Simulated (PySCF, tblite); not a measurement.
# BNH₄− (doublet): changes of charge

Aim: compute the changes of charge of BNH₄− (doublet) (`[BH2-]N`).

Programs: tblite 0.8.0 and PySCF 2.14.0, with routines of our own; each step states its level. All values are computed. Atoms count from 0.

## (1) The system as given

6 atoms, charge -1, multiplicity 2; geometry from: start built from the parent or by distance geometry.

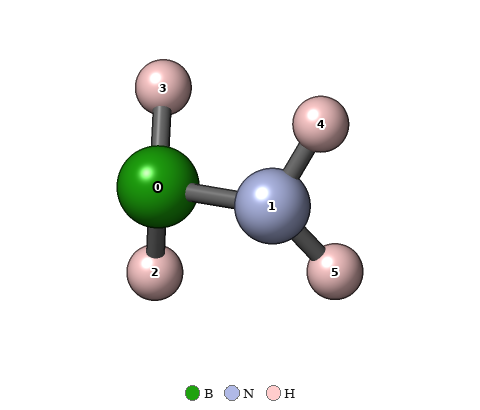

The starting geometry (boron green, nitrogen light blue, hydrogen pink).

## (2) Geometry optimisation with GFN2-xTB

The job: settings as JSON, then the geometry in Å.

```
{"job": {"kind": "relax", "xc": "GFN2-xTB", "basis": "xTB"}, "charge": -1, "multiplicity": 2}
B     -0.718000     0.084200     0.369300
N      0.765700    -0.059300     0.300100
H     -1.197300    -0.934500    -0.038500
H     -1.118400     0.997800    -0.326900
H      1.246600     0.782300    -0.023300
H      1.027700    -0.866600    -0.323800
```

Command:

```bash
$ OMP_NUM_THREADS=1 python redox_run.py task.json out
```

One launch serves the whole session: the jobs run in the order shown.

Output:

```text
step      E/eV     max force
  0    -170.05903    2.029
  1    -170.14928    0.902
  2    -170.20340    0.653
  3    -170.22484    0.370
  4    -170.23192    0.310
  5    -170.23602    0.183
  6    -170.23913    0.167
  7    -170.24077    0.137
  8    -170.24256    0.159
  9    -170.24435    0.143
 10    -170.24553    0.111
 11    -170.24611    0.083
 12    -170.24641    0.050
 13    -170.24660    0.038
 14    -170.24671    0.030
 15    -170.24679    0.030
 16    -170.24686    0.026
 17    -170.24694    0.028
 18    -170.24700    0.026
 19    -170.24706    0.025
 20    -170.24715    0.039
 21    -170.24732    0.060
 22    -170.24761    0.076
 23    -170.24797    0.073
 24    -170.24834    0.070
 25    -170.24865    0.062
 26    -170.24899    0.064
 27    -170.24952    0.074
 28    -170.25009    0.085
 29    -170.25062    0.092
 30    -170.25120    0.101
 31    -170.25171    0.096
 32    -170.25205    0.079
 33    -170.25230    0.042
 34    -170.25239    0.019
 35    -170.25242    0.012
 36    -170.25243    0.010
 37    -170.25244    0.008
```

Step by step: (not every step is listed)

```csv
step,energy from step 0 (eV),largest force (eV/Å)
0,0.0000,2.0290
1,-0.0902,0.9024
2,-0.1444,0.6526
3,-0.1658,0.3703
4,-0.1729,0.3104
5,-0.1770,0.1827
6,-0.1801,0.1665
7,-0.1817,0.1374
8,-0.1835,0.1589
10,-0.1865,0.1106
12,-0.1874,0.0496
14,-0.1877,0.0298
16,-0.1878,0.0262
18,-0.1880,0.0262
20,-0.1881,0.0391
22,-0.1886,0.0759
24,-0.1893,0.0700
26,-0.1900,0.0637
28,-0.1911,0.0849
30,-0.1922,0.1010
32,-0.1930,0.0786
33,-0.1933,0.0421
34,-0.1934,0.0188
35,-0.1934,0.0119
36,-0.1934,0.0104
37,-0.1934,0.0083
```

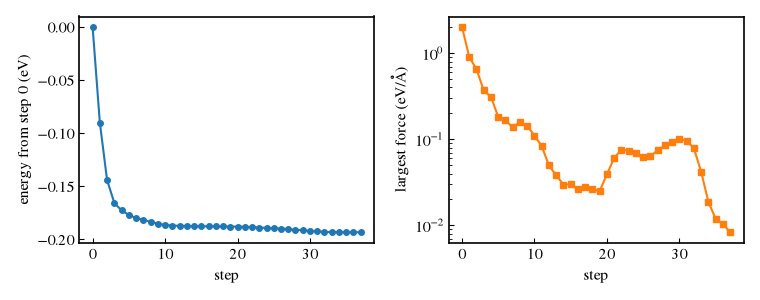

Energy and largest force along the relaxation.

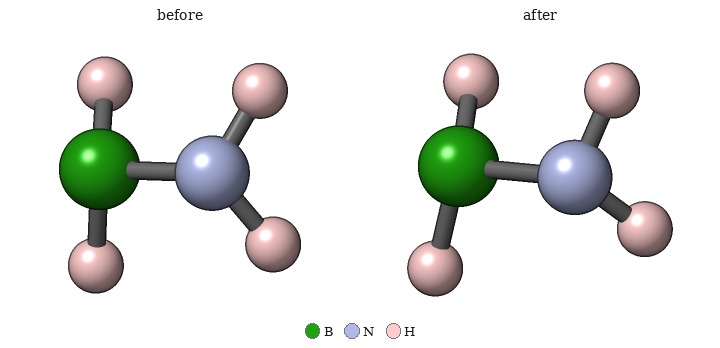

Before and after, at one scale.

Close pairs (by a distance rule), those that changed most:

```csv
bond,before (Å),after (Å),change (Å)
B0–N1,1.492,1.574,+0.082
B0–H3,1.216,1.273,+0.056
B0–H2,1.197,1.249,+0.052
N1–H5,1.053,1.029,-0.025
N1–H4,1.022,1.021,-0.001
```

The final coordinates are the input of the step that follows.

## (3) Harmonic vibrations with GFN2-xTB

The job: settings as JSON, then the geometry in Å.

```
{"job": {"kind": "ir", "xc": "GFN2-xTB", "basis": "xTB"}, "charge": -1, "multiplicity": 2}
B     -0.733089     0.091304     0.341467
N      0.824168    -0.133950     0.311538
H     -1.341686    -0.976352     0.116483
H     -1.119722     0.998907    -0.462808
H      1.275048     0.762222     0.123436
H      1.101525    -0.738152    -0.473265
```

Output:

```text
mode    cm-1     km/mol
  1     206.5     30.56
  2     704.8    126.95
  3     738.0     33.08
  4     794.1     38.01
  5     941.4    132.14
  6    1016.7     99.56
  7    1151.0    342.08
  8    1616.5    234.33
  9    1628.8    808.64
 10    1904.1    524.64
 11    3071.9    302.44
 12    3299.2    149.52
ZPE 102.120  H(298)-E 114.523  G(298)-E 39.793 kJ/mol  S 250.65 J/(mol K)
```

Which atoms move in the most intense modes:

```csv
cm⁻¹,km/mol,atoms
705,127.0,"N1 34 %, H5 23 %, B0 20 %, H4 13 %"
941,132.1,"B0 26 %, H3 23 %, H5 21 %, H4 12 %"
1151,342.1,"H2 45 %, H3 45 %"
1616,234.3,"H4 38 %, H5 36 %, H3 17 %"
1629,808.6,"H3 63 %, H2 11 %"
1904,524.6,"H2 82 %, H3 14 %"
3072,302.4,H5 94 %
3299,149.5,H4 93 %
```

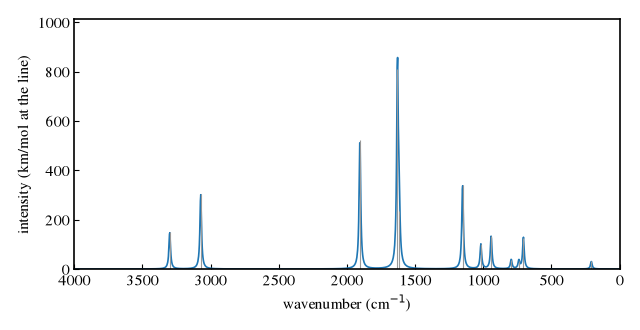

The infrared spectrum from these modes, unscaled. Lines are broadened to a width of 14 cm⁻¹ (Lorentzian).

## (4) Optimising the geometry at PBE0-D3(BJ)/ma-def2-SVP

The job, as its differences from that of step 3:

```diff
@@ -1,2 +1,2 @@
-{"job": {"kind": "ir", "xc": "GFN2-xTB", "basis": "xTB"}, "charge": -1, "multiplicity": 2}
+{"job": {"xc": "PBE0", "basis": "ma-def2-SVP", "d3": "d3bj", "grid": 1, "kind": "geom"}, "charge": -1, "multiplicity": 2}
 B     -0.733089     0.091304     0.341467
```

Output:

```text
step   0  E = -81.81085030  max force = 0.025521
step   1  E = -81.81527625  max force = 0.033473
step   2  E = -81.82010860  max force = 0.015061
step   3  E = -81.82735102  max force = 0.033871
step   4  E = -81.83639844  max force = 0.025176
step   5  E = -81.83901266  max force = 0.029312
step   6  E = -81.84129501  max force = 0.010054
step   7  E = -81.84267924  max force = 0.004069
step   8  E = -81.84298623  max force = 0.001244
step   9  E = -81.84301954  max force = 0.000422
step  10  E = -81.84302227  max force = 0.000197
optimisation converged
```

Wall time 11 s (1 thread of Arm Neoverse V1, shared host).

Relaxation path:

```csv
step,energy from step 0 (eV),largest force component (eV/Å)
0,0.0000,1.3123
1,-0.1204,1.7213
2,-0.2519,0.7745
3,-0.4490,1.7417
4,-0.6952,1.2946
5,-0.7663,1.5073
6,-0.8284,0.5170
7,-0.8661,0.2092
8,-0.8745,0.0640
9,-0.8754,0.0217
10,-0.8754,0.0101
```

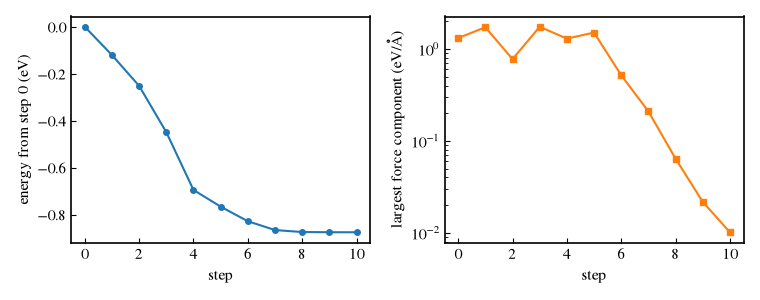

Energy and largest force along the relaxation.

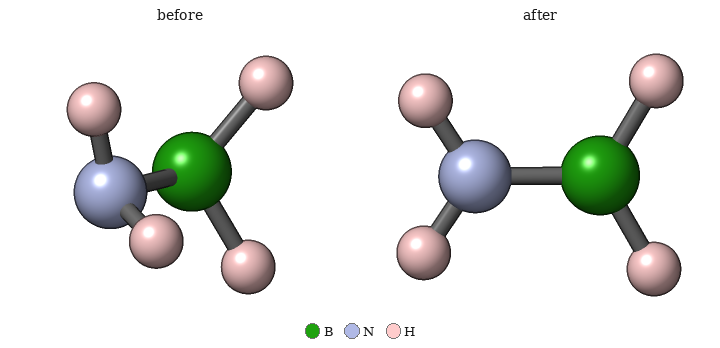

Before and after, at one scale.

Close pairs (by a distance rule), those that changed most:

```csv
bond,before (Å),after (Å),change (Å)
B0–N1,1.574,1.376,-0.197
B0–H3,1.273,1.214,-0.059
B0–H2,1.249,1.214,-0.035
N1–H5,1.029,1.017,-0.012
N1–H4,1.021,1.017,-0.004
```

The end geometry stands in the next job.

```csv
at the end point,value
point group (found at 0.08 Å tolerance),C2v
"rotational constants (GHz, main isotopes)","137.0, 27.746, 23.072"
⟨S²⟩,0.750
```

## (5) Harmonic vibrations (BNH4− (doublet)): PBE0-D3(BJ)/ma-def2-SVP

The job: settings as JSON, then the geometry in Å.

```
{"job": {"xc": "PBE0", "basis": "ma-def2-SVP", "d3": "d3bj", "grid": 2, "kind": "hessian"}, "charge": -1, "multiplicity": 2}
B     -0.451394    -0.036286    -0.502326
N      0.476804     0.039512     0.511200
H     -1.017881    -1.086384    -0.727850
H     -0.703311     0.946781    -1.169100
H      0.978789     0.892240     0.744001
H      0.722933    -0.751783     1.099948
```

Output:

```text
coarse grid: 4632 points
cycle   1  E = -81.6796793354  dE =  1.255e-01  |g| = 3.980e-01  |ddm| = 1.796e+00
cycle   2  E = -81.5535198489  dE =  1.262e-01  |g| = 6.709e-01  |ddm| = 2.491e+01
cycle   3  E = -81.8219762771  dE = -2.685e-01  |g| = 1.304e-01  |ddm| = 4.437e+00
cycle   4  E = -81.8331570409  dE = -1.118e-02  |g| = 7.466e-02  |ddm| = 9.204e-01
cycle   5  E = -81.8363008572  dE = -3.144e-03  |g| = 1.145e-02  |ddm| = 1.026e+00
cycle   6  E = -81.8364204088  dE = -1.196e-04  |g| = 2.372e-03  |ddm| = 4.124e-01
cycle   7  E = -81.8364302956  dE = -9.887e-06  |g| = 6.855e-04  |ddm| = 1.250e-01
final grid: 43688 points
cycle   8  E = -81.8430258650  dE = -4.865e-05  |g| = 3.750e-03  |ddm| = 1.009e+00
cycle   9  E = -81.8430236294  dE =  2.236e-06  |g| = 5.107e-03  |ddm| = 3.058e-01
cycle  10  E = -81.8430354371  dE = -1.181e-05  |g| = 5.745e-04  |ddm| = 1.455e-02
cycle  11  E = -81.8430357896  dE = -3.526e-07  |g| = 2.218e-04  |ddm| = 4.248e-02
cycle  12  E = -81.8430359135  dE = -1.239e-07  |g| = 4.920e-05  |ddm| = 3.855e-02
cycle  13  E = -81.8430359284  dE = -1.483e-08  |g| = 2.109e-05  |ddm| = 3.433e-03
cycle  14  E = -81.8430359340  dE = -5.617e-09  |g| = 9.214e-06  |ddm| = 3.428e-03
cycle  15  E = -81.8430359349  dE = -8.597e-10  |g| = 3.655e-06  |ddm| = 9.509e-04
cycle  16  E = -81.8430359351  dE = -2.688e-10  |g| = 2.186e-06  |ddm| = 5.394e-04
cycle  17  E = -81.8430359352  dE = -7.429e-11  |g| = 7.112e-07  |ddm| = 3.529e-04
converged SCF energy = -81.8430359352

mode    cm-1
  1     577.6
  2     699.3
  3     850.9
  4     958.6
  5    1086.2
  6    1139.8
  7    1385.0
  8    1573.3
  9    2532.8
 10    2596.3
 11    3517.5
 12    3630.9
ZPE 122.906  H(298)-E 134.011  G(298)-E 63.993 kJ/mol  S 234.84 J/(mol K)
```

It took 23 s on 1 thread of Arm Neoverse V1, shared host; peak memory 0.76 GiB.

Zero-point energy 122.91 kJ/mol (xTB gave 102.12).

## (6) Single point (BNH₄− (doublet)): CAM-B3LYP-D3(BJ)/ma-def2-TZVP

Geometry: PBE0-D3(BJ)/ma-def2-SVP.

The job: settings as JSON, then the geometry in Å.

```
{"job": {"kind": "sp", "xc": "CAM-B3LYP", "basis": "ma-def2-TZVP", "d3": "d3bj", "grid": 2}, "charge": -1, "multiplicity": 2}
B     -0.451394    -0.036286    -0.502326
N      0.476804     0.039512     0.511200
H     -1.017881    -1.086384    -0.727850
H     -0.703311     0.946781    -1.169100
H      0.978789     0.892240     0.744001
H      0.722933    -0.751783     1.099948
```

Output:

```text
coarse grid: 4632 points
cycle   1  E = -81.8643591559  dE =  1.253e-01  |g| = 3.843e-01  |ddm| = 1.302e+00
cycle   2  E = -81.8278910312  dE =  3.647e-02  |g| = 5.646e-01  |ddm| = 5.970e+01
cycle   3  E = -81.9993053682  dE = -1.714e-01  |g| = 1.184e-01  |ddm| = 1.447e+01
cycle   4  E = -82.0094280862  dE = -1.012e-02  |g| = 6.113e-02  |ddm| = 8.186e+00
cycle   5  E = -82.0121131041  dE = -2.685e-03  |g| = 7.471e-03  |ddm| = 7.831e+00
cycle   6  E = -82.0122806698  dE = -1.676e-04  |g| = 2.393e-03  |ddm| = 3.643e+00
cycle   7  E = -82.0123146525  dE = -3.398e-05  |g| = 9.695e-04  |ddm| = 1.688e+00
cycle   8  E = -82.0123210130  dE = -6.361e-06  |g| = 2.743e-04  |ddm| = 7.994e-01
final grid: 43688 points
cycle   9  E = -82.0097674595  dE = -7.144e-05  |g| = 2.901e-03  |ddm| = 2.994e+00
cycle  10  E = -82.0097762442  dE = -8.785e-06  |g| = 3.297e-03  |ddm| = 1.059e+00
cycle  11  E = -82.0097816619  dE = -5.418e-06  |g| = 5.054e-04  |ddm| = 2.200e-01
cycle  12  E = -82.0097836950  dE = -2.033e-06  |g| = 1.645e-04  |ddm| = 4.982e-01
cycle  13  E = -82.0097839704  dE = -2.754e-07  |g| = 7.263e-05  |ddm| = 1.127e-01
cycle  14  E = -82.0097840420  dE = -7.162e-08  |g| = 4.112e-05  |ddm| = 1.681e-02
cycle  15  E = -82.0097840699  dE = -2.786e-08  |g| = 2.563e-05  |ddm| = 8.553e-03
cycle  16  E = -82.0097840898  dE = -1.993e-08  |g| = 1.242e-05  |ddm| = 9.074e-03
cycle  17  E = -82.0097840953  dE = -5.523e-09  |g| = 5.558e-06  |ddm| = 5.018e-03
converged SCF energy = -82.0097840953
```

It took 3.1 s on 1 thread of Arm Neoverse V1, shared host.

## (7) Single point (BNH4): CAM-B3LYP-D3(BJ)/ma-def2-TZVP

Geometry: PBE0-D3(BJ)/ma-def2-SVP, that of another charge or spin state.

The job: settings as JSON, then the geometry in Å.

```
{"job": {"kind": "sp", "xc": "CAM-B3LYP", "basis": "ma-def2-TZVP", "d3": "d3bj", "grid": 2}, "charge": 0, "multiplicity": 1}
B     -0.451394    -0.036286    -0.502326
N      0.476804     0.039512     0.511200
H     -1.017881    -1.086384    -0.727850
H     -0.703311     0.946781    -1.169100
H      0.978789     0.892240     0.744001
H      0.722933    -0.751783     1.099948
```

Output:

```text
coarse grid: 4632 points
cycle   1  E = -82.0085746098  dE = -1.891e-02  |g| = 3.062e-01  |ddm| = 1.521e+00
cycle   2  E = -82.0130998199  dE = -4.525e-03  |g| = 3.064e-01  |ddm| = 3.519e-01
cycle   3  E = -82.0312891675  dE = -1.819e-02  |g| = 3.864e-02  |ddm| = 1.512e-01
cycle   4  E = -82.0316237698  dE = -3.346e-04  |g| = 1.285e-02  |ddm| = 3.311e-02
cycle   5  E = -82.0316663855  dE = -4.262e-05  |g| = 1.297e-03  |ddm| = 9.487e-03
cycle   6  E = -82.0316670441  dE = -6.585e-07  |g| = 1.615e-04  |ddm| = 1.883e-03
final grid: 43688 points
cycle   7  E = -82.0284521781  dE = -1.416e-05  |g| = 3.453e-03  |ddm| = 1.895e-02
cycle   8  E = -82.0284512308  dE =  9.473e-07  |g| = 4.134e-03  |ddm| = 3.117e-03
cycle   9  E = -82.0284544670  dE = -3.236e-06  |g| = 1.131e-04  |ddm| = 1.667e-03
cycle  10  E = -82.0284544714  dE = -4.402e-09  |g| = 4.576e-05  |ddm| = 1.403e-04
converged SCF energy = -82.0284544714
```

Run time: 1 s. Hardware: 1 thread of Arm Neoverse V1, shared host.

## (8) Relaxing the molecule with GFN2-xTB

This step treats BNH₄, `BN`.

The job: settings as JSON, then the geometry in Å.

```
{"job": {"kind": "relax", "xc": "GFN2-xTB", "basis": "xTB"}, "charge": 0, "multiplicity": 1}
B     -0.435200    -0.042400    -0.507600
N      0.466100     0.048200     0.488200
H     -1.000400    -1.094000    -0.724700
H     -0.705800     0.961400    -1.189700
H      0.975600     0.888400     0.755300
H      0.711900    -0.753500     1.091200
```

Output:

```text
step      E/eV     max force
  0    -168.98803    2.459
  1    -169.05329    1.700
  2    -169.08154    0.519
  3    -169.09278    0.192
  4    -169.09436    0.121
  5    -169.09473    0.053
  6    -169.09485    0.049
  7    -169.09508    0.048
  8    -169.09517    0.037
  9    -169.09523    0.031
 10    -169.09528    0.035
 11    -169.09535    0.036
 12    -169.09539    0.021
 13    -169.09541    0.010
```

Relaxation path:

```csv
step,energy from step 0 (eV),largest force (eV/Å)
0,0.0000,2.4587
1,-0.0653,1.7004
2,-0.0935,0.5190
3,-0.1047,0.1916
4,-0.1063,0.1212
5,-0.1067,0.0527
6,-0.1068,0.0486
7,-0.1070,0.0481
8,-0.1071,0.0375
9,-0.1072,0.0312
10,-0.1072,0.0348
11,-0.1073,0.0364
12,-0.1074,0.0206
13,-0.1074,0.0099
```

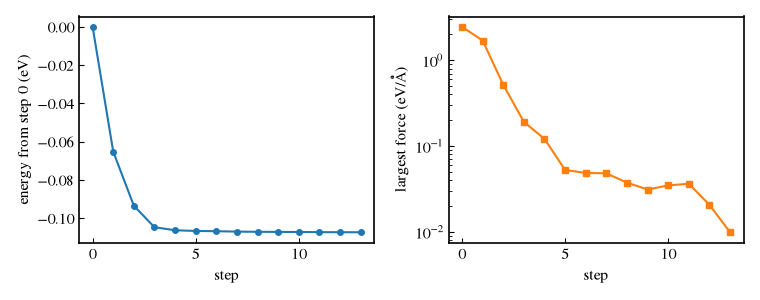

Energy and force, step by step.

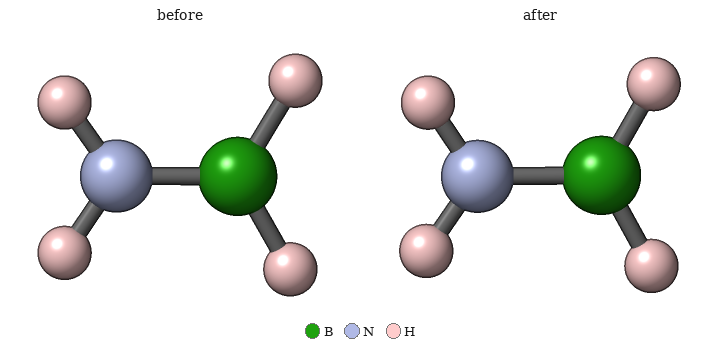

The geometry before (left) and after (right).

Close pairs (by a distance rule), those that changed most:

```csv
bond,before (Å),after (Å),change (Å)
B0–H3,1.243,1.171,-0.072
B0–H2,1.213,1.172,-0.042
B0–N1,1.346,1.378,+0.031
N1–H5,1.033,1.007,-0.026
N1–H4,1.018,1.007,-0.012
```

The final coordinates are the input of the step that follows.

## (9) Infrared spectrum with GFN2-xTB

The job: settings as JSON, then the geometry in Å.

```
{"job": {"kind": "ir", "xc": "GFN2-xTB", "basis": "xTB"}, "charge": 0, "multiplicity": 1}
B     -0.458072    -0.037134    -0.522939
N      0.463441     0.040994     0.498011
H     -0.987843    -1.061326    -0.729904
H     -0.684969     0.921989    -1.156052
H      0.963872     0.880569     0.738801
H      0.715756    -0.737031     1.084808
```

Output:

```text
mode    cm-1     km/mol
  1     635.9    236.26
  2     743.1      1.86
  3     768.8      0.00
  4     871.0     95.38
  5    1041.3     75.44
  6    1138.5     14.13
  7    1360.2     93.23
  8    1554.4     70.78
  9    2613.8    128.14
 10    2642.0    215.24
 11    3478.4      0.07
 12    3512.9      2.01
ZPE 121.781  H(298)-E 132.882  G(298)-E 64.692 kJ/mol  S 228.71 J/(mol K)
```

Which atoms move in the most intense modes:

```csv
cm⁻¹,km/mol,atoms
636,236.3,"H4 37 %, H5 37 %, N1 22 %"
871,95.4,"H2 37 %, H3 37 %, B0 24 %"
1041,75.4,"B0 19 %, H3 17 %, H2 17 %, N1 17 %"
1138,14.1,"H2 43 %, H3 43 %, N1 12 %"
1360,93.2,"B0 53 %, N1 18 %"
1554,70.8,"H5 38 %, H4 38 %, N1 19 %"
2614,128.1,"H2 49 %, H3 46 %"
2642,215.2,"H3 46 %, H2 43 %, B0 11 %"
```

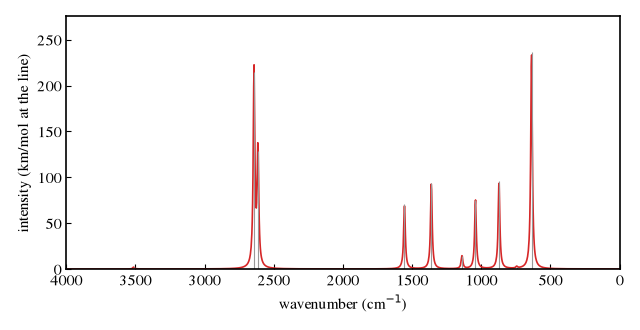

The infrared spectrum from these modes, unscaled. Lines are broadened to a width of 14 cm⁻¹ (Lorentzian).

## (10) Geometry optimisation at PBE0-D3(BJ)/ma-def2-SVP

This step treats BNH4, `BN`.

The job, as its differences from that of step 9:

```diff
@@ -1,2 +1,2 @@
-{"job": {"kind": "ir", "xc": "GFN2-xTB", "basis": "xTB"}, "charge": 0, "multiplicity": 1}
+{"job": {"xc": "PBE0", "basis": "ma-def2-SVP", "d3": "d3bj", "grid": 1, "kind": "geom"}, "charge": 0, "multiplicity": 1}
 B     -0.458072    -0.037134    -0.522939
```

Output:

```text
step   0  E = -81.87493206  max force = 0.016508
step   1  E = -81.87650309  max force = 0.001642
step   2  E = -81.87650865  max force = 0.000081
optimisation converged
```

Wall time 1.6 s (1 thread of Arm Neoverse V1, shared host).

Relaxation path:

```csv
step,energy from step 0 (eV),largest force component (eV/Å)
0,0.0000,0.8489
1,-0.0427,0.0844
2,-0.0429,0.0042
```

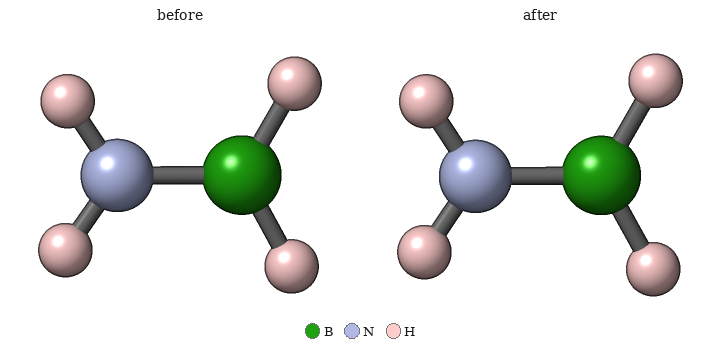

The geometry before (left) and after (right).

Close pairs (by a distance rule), those that changed most:

```csv
bond,before (Å),after (Å),change (Å)
B0–H3,1.171,1.210,+0.038
B0–H2,1.172,1.210,+0.038
B0–N1,1.378,1.391,+0.013
N1–H4,1.007,1.012,+0.006
N1–H5,1.007,1.012,+0.006
```

The next job starts from the end point, and lists it.

```csv
at the end point,value
point group (found at 0.08 Å tolerance),C2v
"rotational constants (GHz, main isotopes)","136.6, 27.433, 22.846"
dipole moment (D),1.97
```

(Part 1 of 3 ends here.)
